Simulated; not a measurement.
## Ga$_{2}$SbN: Wannier-function calculation

Ga$_{2}$SbN (R3m, 4 atoms in the cell), computed with maximally localised Wannier functions of PBE bands, plane waves, PAW, no spin polarisation.

The structure was built on a prototype by a generator; it need not be a known phase. The geometry comes from this level: r2SCAN. It belongs to a series of runs on one base structure; here: anion p.

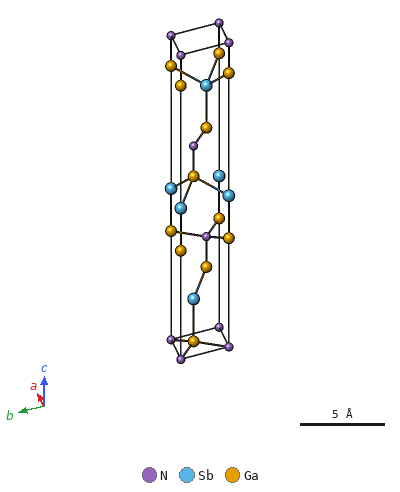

*The structure as given in the input (ball-and-stick view of the cell 3 times as large as that of the calculation, set on its symmetry axes, seen at an oblique angle).*

### Key numbers

```csv
quantity,value
outcome,converged
space group (tolerance 0.01 Å),R3m (160)
electrons treated,46
free energy,−14433.6683 eV
total spread of the Wannier functions,14.861 Å²
Fermi energy,9.673 eV
band gap,none (metallic)
hardware,"4 threads of Arm Neoverse V1, 24 GiB of memory available, shared host"
wall time,6.2 s (CPU time 24 s)
peak memory,0.48 GiB
```

### The input
```yaml
crystal:
  lattice:
    - [1.8618282558, 1.0749270447, 6.4465825626]
    - [-1.8618282558, 1.0749270447, 6.4465825626]
    - [0.0, -2.1498540894, 6.4465825625]
  atoms:
    - { symbol: "N", position: [0.0012379443, 0.0012379443, 0.0012379443] }
    - { symbol: Sb, position: [0.5041039006, 0.5041039006, 0.5041039006] }
    - { symbol: Ga, position: [0.6436571886, 0.6436571886, 0.6436571886] }
    - { symbol: Ga, position: [0.1010009665, 0.1010009665, 0.1010009665] }
kpoints:
  mp_grid: { grid: [6, 6, 6] }
  band_path:
    path:
      - [[0.0, 0.0, 0.0], [-0.5, -0.5, -0.5], [-0.5, -0.1852023082064, -0.8147976917936]]
      - [[-0.1852023082064, 0.1852023082064, -0.5], [-1.190006106306e-16, -1.543401070913e-16, -0.5], [0.0, 0.0, 0.0], [-2.000601033062e-16, 0.3426011541032, -0.3426011541032]]
      - [[-0.3426011541032, -1.397006240243e-16, -0.6573988458968], [-0.5, -5.792603278781e-17, -0.5], [0.0, 0.0, 0.0]]
    npoints: 10
hamiltonian:
  xc: pbe
scf:
  occupations: { method: fermi_dirac, width: 0.02 }
  n_extra_bands: 6
output:
  forces: false
  stress: false
  eigenvalues: true
  wannier:
    kmesh: [6, 6, 6]
    projections: [{ species: "N", l: p, shell: 2 }]
    minimise: true
    write_hr: true
    conv_tol: 1.0e-08
    max_iter: 3000
  write_density: true
  write_potential: true
  elf: true
  volumetric_format: npy
```

### File wannier.win
```
! dft wannier90 interface
! projections by site (counted from 0) and shell: 0 2P
! states of the run's bands (counted from 1): combinations of 18-22
! their least projectability: 0.5548
num_bands = 3
num_wann  = 3
num_iter  = 2000
conv_tol = 1e-8
conv_window = 5
guiding_centres = true
write_hr = true

begin unit_cell_cart
Ang
       1.8618282558251307       1.0749270445855372        6.446582562583333
      -1.8618282558251307       1.0749270445855372        6.446582562583333
                      0.0       -2.149854089470935        6.446582562533333
end unit_cell_cart

begin atoms_frac
N               0.0012379443             0.0012379443             0.0012379443
Sb              0.5041039006             0.5041039006             0.5041039006
Ga              0.6436571886             0.6436571886             0.6436571886
Ga              0.1010009665             0.1010009665             0.1010009665
end atoms_frac

mp_grid = 6 6 6
```

Launched with:
```bash
dft run input.yaml --threads 4 --pin off --max-ram 3686MiB --backend cpu --events-out ev --progress --plain --runs-dir out
```

### The program's output
```
basis.fft_grid_basis auto: the FFT boxes are laid along the combinations [[1, -1, 0], [0, 1, 0], [0, -1, 1]] of the cell's own vectors, 3.724, 6.796 and 3.724 Å long. The dense box has 25×48×25 points. Along the cell's own vectors, as sized, it would have 48×48×48, 3.69 times as many. Of the 6 symmetry operations that the crystal satisfies within crystal.symmetry.tolerance (time reversal apart; of a slab, those that keep its plane) the dense box along the cell's own vectors carries 6, and the one as laid loses 4 of those. basis.fft_grid_basis: typed keeps the cell's own vectors: state it where this run's energies or levels are differenced outside the engine with another run's, or held beside a run that keeps those vectors. Those combinations have planes normal to reciprocal vector 3, as the cell's own vectors have. Each planar average written beside output.write_density, output.write_potential has a row for each plane of the box: 25. The volumetric files lie along those combinations, not along the cell's own vectors: a cube or XSF file states them, and fields.json those of NumPy files.
scf.n_extra_bands = 6 over 23 filled bands (N_el = 46.0): the run solves 29 bands
Engine: dft, aarch64-unknown-linux-gnu
Pseudopotentials: kind: paw
Pseudopotential: N, paw, valence charge 5, recommended cutoff 420 eV (normal), N.paw
Pseudopotential: Sb, paw, valence charge 15, recommended cutoff 420 eV (normal), Sb.paw
Pseudopotential: Ga, paw, valence charge 13, recommended cutoff 420 eV (normal), Ga.paw
Functional definition: PBE
  parameter kappa = 0.804
  parameter beta = 0.06672455060314922
  exchange = pbe_x(kappa = kappa, mu = beta*pi^2/3)
  correlation = pbe_c(beta = beta)
Crystal: 4 atoms, lattice volume = 77.410 Å³
Basis set: ecut = 420 eV, 1515 PW (Γ), FFT grids on a1−a2, a2, −a2+a3
Bands: 29, of which v1, the nominal top of the filled ones, is band 23 counted from 1 (22 counted from 0)
Symmetry: 6 space group operations
Space group: R3m (ITA 160), of the structure as read, at distance tolerance 4.3e-5 Å
k-points: 32 of 216 (time reversal used)
Non-local potential: N, projectors of the file, l = 0: 2, l = 1: 2, l = 2: 1
Non-local potential: Sb, projectors of the file, l = 0: 2, l = 1: 2, l = 2: 2, l = 3: 2
Non-local potential: Ga, projectors of the file, l = 0: 2, l = 1: 2, l = 2: 3, l = 3: 1
PAW form: soft (Blöchl's): semilocal exchange-correlation on the pseudo side does not see the compensation charge
PAW one-centre angular grid: N, 110 points (default); XC on 64 Gauss nodes
PAW one-centre angular grid: Sb, 590 points (default); XC on 64 Gauss nodes
PAW one-centre angular grid: Ga, 590 points (default); XC on 64 Gauss nodes
Initial density: superposition of atomic densities (neutral atoms: chi_scale 0, normalization atom), corrected by the library's trained network
Initial wavefunctions: pseudopotential atomic-orbital guess
Functional: x = pbe(κ = 0.804, μ = 0.2195149727645171), c = pbe(β = 0.06672455060314922)
SCF iter   1: F=—  HF=-14433.677764 eV  |F-HF|=—  |Δ(HF+E_count)|=         —  Δρ=4.05e-3  dr2=3.46e-2  ethr=1.77e-3  ⟨swp⟩=6.3  Hψ=4456  notcnv=0
preconditioner: auto → LDOS  [metal: Δε(μ)=0.074 eV  Ē_g=14.930 eV  σ=0.020 eV  W_gap=0.48  n_scr=22 (ndim 8)  ℏωp=25.3 eV  f_vac=0.024  D(μ)=0.86/eV (n_scr^D=2)  β→1.0]
SCF iter   2: F=—  HF=-14433.672885 eV  |F-HF|=—  |Δ(HF+E_count)|=   4.88e-3  Δρ=2.76e-3  dr2=2.37e-2  ethr=7.53e-5  ⟨swp⟩=4.0  Hψ=2215  notcnv=0  defer=38
SCF iter   3: F=—  HF=-14433.668399 eV  |F-HF|=—  |Δ(HF+E_count)|=   4.49e-3  Δρ=7.69e-4  dr2=1.20e-3  ethr=5.15e-5  ⟨swp⟩=3.2  Hψ=1626  notcnv=0  defer=38
SCF iter   4: F=—  HF=-14433.668260 eV  |F-HF|=—  |Δ(HF+E_count)|=   1.39e-4  Δρ=2.37e-4  dr2=4.50e-5  ethr=2.60e-6  ⟨swp⟩=2.0  Hψ=1636  notcnv=0  defer=38
SCF iter   5: F=—  HF=-14433.668257 eV  |F-HF|=—  |Δ(HF+E_count)|=   3.24e-6  Δρ=8.18e-5  dr2=8.37e-6  ethr=9.78e-8  ⟨swp⟩=2.0  Hψ=1650  notcnv=0  defer=38
SCF iter   6: F=—  HF=-14433.668257 eV  |F-HF|=—  |Δ(HF+E_count)|=   5.17e-7  Δρ=3.99e-5  dr2=1.24e-6  ethr=1.82e-8  ⟨swp⟩=2.0  Hψ=1463  notcnv=0  defer=38
SCF iter   7: F=-14433.668257 eV  HF=-14433.668257 eV  |F-HF|=1.74e-8  |Δ(HF+E_count)|=   3.93e-7  Δρ=8.89e-6  dr2=5.31e-8  ethr=2.17e-10  ⟨swp⟩=5.9  Hψ=3261  notcnv=0
SCF 1 converged in 7 iterations: F = -14433.668257 eV  dr2 = 5.31e-8
  greatest PAW one-centre occupation: 0.996 electrons in one spin orbital (limit 2), on the Sb atom at site 1 (counted from 0), in its partial waves of l = 2
NSCF: frozen V_eff on 73 k-points
NSCF: frozen V_eff on 34 k-points
the Wannier pass solved 34 of the 216 points of its mesh, and has the states at the others by symmetry: states obtained by the crystal's operations at points that were solved too leave a residual of 1.62e-13 eV (read by the count's bands and the next), within 5.56e-6 eV
SCF converged after 7 iterations
Free energy (F): -14433.668257 eV
Harris-Foulkes:  -14433.668257 eV  (|F-HF|=1.74e-8)
Internal energy: -14433.666299 eV  (E = F + TS)
E sigma→0 (E₀):  -14433.667278 eV
Entropy (-TS):   -0.001958 eV (-0.490 meV/atom)
Fermi energy:    9.673038 eV
--- Per-component energies (eV) ---
  E_band       = -261.538303
  E_kinetic    = 565.520260
  E_local      = -5803.495121  (includes V_loc(G=0)·N_el)
  E_nonlocal   = 1260.226258
  E_hartree    = 2671.584229
  E_xc         = -335.664524
  E_vxc        = -287.292431  (∫ρ·V_xc dr)
  E_paw        = -8682.086347  (= ΣΔE_a)
  E_vpaw       = -1339.657445  (= ΣTr[D̂ρ^β])
  E_aug_tail   = -0.000152  (compensation charges beyond the density's cutoff)
  E_ewald      = -4109.750901
  E_smearing   = -0.001958  (= −TS)
  E_closure    = -0.000000  (closes the sum)
  Σ components = -14433.668257   (vs F -14433.668257, Δ=0.00e0)
--- Band table (eV; the first three rows and the last of 32) ---
  k-point 0: bands = ["-19.6210", "-19.6210", "-19.5930", "-19.5810", "-19.5810", "-6.7491", "-5.9989", "-5.9918", "-5.9918", "-5.9366", "-5.9366", "-5.8516", "-5.8516", "-5.7457", "-5.7457", "-5.1114", "-2.3923", "1.9085", "6.6201", "6.6201", "7.0467", "7.6339", "10.6207", "10.6207", "13.0290", "14.0792", "14.0792", "14.1475", "14.8971"]
  k-point 1: bands = ["-19.6222", "-19.6162", "-19.5895", "-19.5826", "-19.5795", "-6.7300", "-6.0261", "-5.9868", "-5.9573", "-5.9280", "-5.9258", "-5.8651", "-5.8427", "-5.7609", "-5.7486", "-4.9453", "-2.0636", "2.1869", "4.9810", "6.3756", "7.3554", "7.8602", "8.9803", "9.7673", "12.5367", "13.4750", "14.0563", "14.7450", "15.8034"]
  k-point 2: bands = ["-19.6253", "-19.6086", "-19.5895", "-19.5780", "-19.5745", "-6.7074", "-6.0268", "-5.9814", "-5.9590", "-5.9186", "-5.8998", "-5.8688", "-5.8238", "-5.7852", "-5.7545", "-4.5430", "-1.1674", "2.5074", "3.9147", "5.0596", "5.9459", "6.6026", "8.7037", "10.1656", "11.5989", "12.7034", "13.5128", "15.1832", "15.8687"]
  k-point 31: bands = ["-19.6210", "-19.6210", "-19.5930", "-19.5810", "-19.5810", "-6.7417", "-5.9884", "-5.9884", "-5.9811", "-5.9351", "-5.9351", "-5.8558", "-5.8558", "-5.7467", "-5.7467", "-5.0408", "-2.7897", "3.7751", "4.3099", "6.6416", "6.6416", "8.8392", "10.4460", "10.4460", "12.1199", "13.8132", "14.2743", "14.2743", "15.4471"]
Wannier search: line search 1 of at most 3000: gauge-dependent spread (as the search counts it) 0.5113756 Å², largest recent change 1.2e-1 Å² and fall left 1.9e-4 Å² against conv_tol 1.0e-8 Å², 0 stops escaped
```

### File rho_z.tsv
```
# z_ang	rho[e/angstrom^3]
# format = dft-planar-average/11
# lattice	1.861828256	1.074927045	6.446582563
# lattice	-1.861828256	1.074927045	6.446582563
# lattice	0.000000000	-2.149854089	6.446582563
# sites	4
# site	7	0.000000000	-0.000000000	0.023941530
# site	51	0.000000000	-0.000000000	9.749242246
# site	31	0.000000000	-0.000000000	12.448167625
# site	31	0.000000000	-0.000000000	1.953333208
0.000000	5.614511e-1
0.271824	7.568321e-1
0.543649	9.134938e-1
0.815473	8.918993e-1
1.087297	6.955300e-1
1.359122	4.731788e-1
1.630946	3.347110e-1
1.902770	2.854801e-1
2.174595	2.992918e-1
2.446419	3.655547e-1
2.718244	4.801327e-1
2.990068	6.203532e-1
3.261892	7.479755e-1
3.533717	8.463227e-1
3.805541	9.394141e-1
4.077365	1.028650e0
4.349190	1.026642e0
4.621014	8.616347e-1
4.892838	6.113231e-1
5.164663	4.131681e-1
5.436487	3.163423e-1
5.708311	2.938579e-1
5.980136	3.117420e-1
6.251960	3.536036e-1
6.523784	4.272980e-1
```

### File v_z.tsv
```
# z_ang	v_es[eV]	v_tot[eV]
# format = dft-planar-average/11
# xc	pbe
# density_cutoff_ev	1680
# datasets	N=:simpson_from_first_knot:soft	Sb=:simpson_from_first_knot:soft	Ga=:simpson_from_first_knot:soft
# lattice	1.861828256	1.074927045	6.446582563
# lattice	-1.861828256	1.074927045	6.446582563
# lattice	0.000000000	-2.149854089	6.446582563
# sites	4
# site	7	0.000000000	-0.000000000	0.023941530
# site	51	0.000000000	-0.000000000	9.749242246
# site	31	0.000000000	-0.000000000	12.448167625
# site	31	0.000000000	-0.000000000	1.953333208
0.000000	5.161367e0	-4.650753e0
0.271824	5.256791e0	-4.555612e0
0.543649	5.602758e0	-4.162830e0
0.815473	6.091572e0	-3.584766e0
1.087297	6.526683e0	-3.031151e0
1.359122	6.710169e0	-2.719125e0
1.630946	6.560588e0	-2.760181e0
1.902770	6.213585e0	-3.060032e0
2.174595	5.868405e0	-3.454281e0
2.446419	5.500807e0	-3.960263e0
2.718244	5.027673e0	-4.627191e0
2.990068	4.497777e0	-5.388507e0
3.261892	4.052265e0	-6.071631e0
3.533717	3.773068e0	-6.533119e0
3.805541	3.676376e0	-6.719604e0
4.077365	3.771138e0	-6.620906e0
4.349190	4.054822e0	-6.252066e0
4.621014	4.515890e0	-5.648851e0
4.892838	5.120213e0	-4.880593e0
5.164663	5.784040e0	-4.070285e0
5.436487	6.247112e0	-3.500962e0
5.708311	6.302733e0	-3.385675e0
5.980136	6.037348e0	-3.645338e0
6.251960	5.660445e0	-4.061662e0
6.523784	5.328645e0	-4.446504e0
```

### File wannier.spreads.toml
```
omega_i_ang2 = 14.354906284139474
omega_d_ang2 = 0.04282916347252257
omega_od_ang2 = 0.46302688659329133
omega_total_ang2 = 14.860762334205289
least_projectability = 0.5548261740991995
b_vectors_match_mmn = true
n_iter = 25
converged = true
rejected_fitted_steps = 0

[[wannier]]
r = [0.13397983429093246, 0.16590473632128758, 0.052226970850778584]
spread = 4.147838151038093

[[wannier]]
r = [-0.0766883426793008, -0.19898193691479094, 0.052226954242002174]
spread = 4.147838261188483

[[wannier]]
r = [-0.05309854278585541, 0.030656418656610552, 0.3244654103281436]
spread = 6.5650859219782856

[[curvature_check]]
after_line_search = 11
omega_tilde_before_ang2 = 0.5070774971550502
krylov_steps = 22
lowest_ritz_value_ang2 = -0.029178670420713544
residual_ang2 = 2.0609444434239317e-17
settled = true
first_negative_step = 3
curvature_along_ang2 = -0.02917867042071356
angle_rad = 0.3021356798042092
omega_tilde_after_ang2 = 0.5060446687870057
outcome = "escaped"

[[curvature_check]]
after_line_search = 25
omega_tilde_before_ang2 = 0.5058560500658139
krylov_steps = 17
lowest_ritz_value_ang2 = 0.03782466170975086
residual_ang2 = 2.5656412532334026e-10
settled = true
outcome = "no-negative-curvature"
```

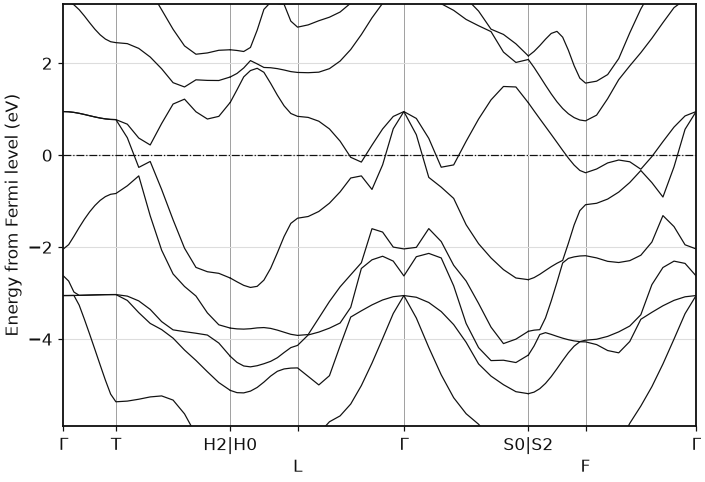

*Band structure along Γ–T–H2|H0–L–Γ–S0|S2–F–Γ, with energies from the Fermi level.*

Bands cross the Fermi level: a metal at this level of theory.

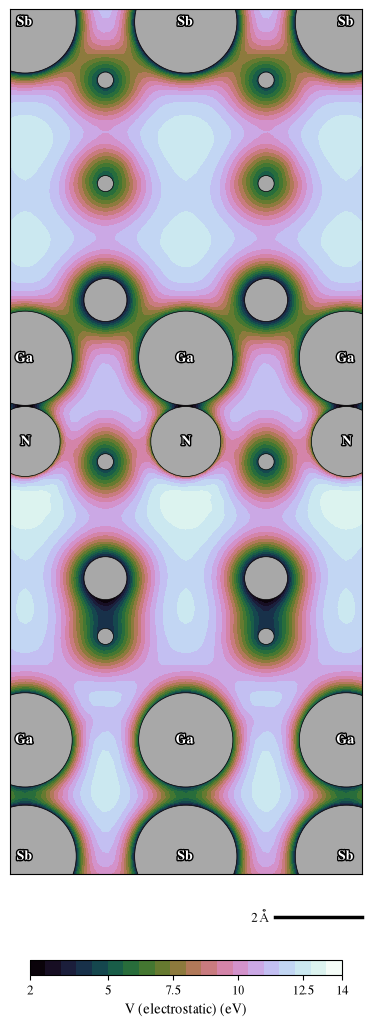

*Electrostatic potential (local pseudopotential plus Hartree) felt by an electron on the (010) plane of the conventional cell. Grey discs, where drawn, cover atomic cores.*

Outside the cores the potential energy rises away from the atoms and is highest about 1.5 Å from the nearest atoms; outside the discs it spans about 11 eV, and its zero is arbitrary. The fields are those of the smooth PAW valence density.
